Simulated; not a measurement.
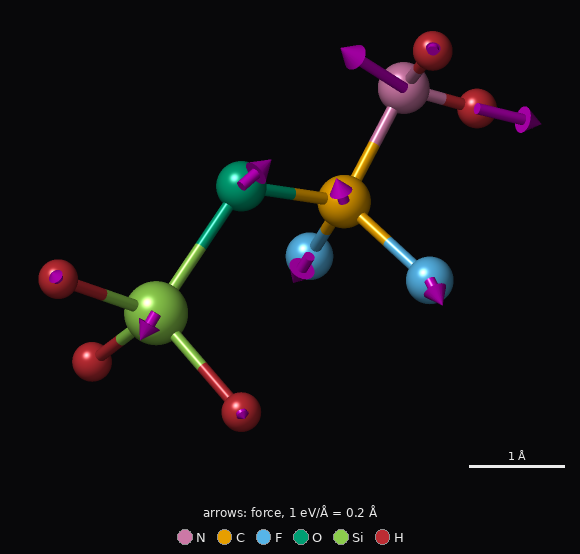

Starting geometry of CH5F2NOSi (coarse preliminary run) with the computed forces as purple arrows. A ball-and-stick model, seen from a free direction.

The start comes from a force field.

Computed with RKS PBE-D4/def2-SVP.

Input file:
```yaml
crystal:
  periodic: [false, false, false]
  atoms:
    - {symbol: N, position_ang: [-1.662100, -0.812000, 0.953400]}
    - {symbol: C, position_ang: [-0.405200, -0.541300, 0.411800]}
    - {symbol: F, position_ang: [0.463300, -0.679500, 1.394400]}
    - {symbol: F, position_ang: [-0.098300, -1.485100, -0.514200]}
    - {symbol: O, position_ang: [-0.307700, 0.717800, -0.194100]}
    - {symbol: Si, position_ang: [1.175100, 1.192700, -0.742600]}
    - {symbol: H, position_ang: [-2.299400, -0.734300, 0.140900]}
    - {symbol: H, position_ang: [-1.661200, -1.713400, 1.250900]}
    - {symbol: H, position_ang: [1.056000, 2.494000, -1.402100]}
    - {symbol: H, position_ang: [1.684900, 0.171800, -1.679900]}
    - {symbol: H, position_ang: [2.120100, 1.332200, 0.402100]}
basis:
  gaussian: {orbitals: def2-SVP}
hamiltonian: {xc: pbe, dispersion: d4}
relax: {f_tol: 0.03, max_steps: 200}
```

Run as
```bash
dft run in.yaml --threads 4 --pin off --events-out ev --progress --plain --max-ram 10444MiB
```

Is this structure relaxed? If not, where do the atoms go?

Answer. It isn't relaxed: the largest force vector, on N1, is 5.19 eV/Å. The final displacements have little in common with the starting forces (cosine between the two patterns 0.08). The atom that moves furthest after the best rigid fit is H7 (0.50 Å). Largest moves by element: H 0.50 Å, F 0.42 Å, C 0.17 Å, O 0.16 Å, Si 0.09 Å, N 0.08 Å. Some distances before and after: N1–H8 0.949 → 1.025 Å, C2–F3 1.319 → 1.382 Å, O5–Si6 1.651 → 1.713 Å, C2–O5 1.401 → 1.360 Å. Among the angles between lasting bonds that change: C2–N1–H7 103.6° → 110.3°, O5–Si6–H9 109.4° → 103.6°, C2–O5–Si6 117.7° → 123.0°. After 15 accepted moves (16 points after the start) the energy has fallen by 0.507 eV. Largest force component: 4.6 eV/Å at the start, 0.016 eV/Å at the end. The line search rejected the trial step at point 6 of the run, counted from 0. The forces were under the threshold at step 7 (counted from 0), but the run went on from there.

Time and hardware: the run behind this (11 atoms in its input) needed 9.5 s (wall time) on 4 threads of AMD EPYC 9R45. The host was shared, so the time is rough. The program was a development build.
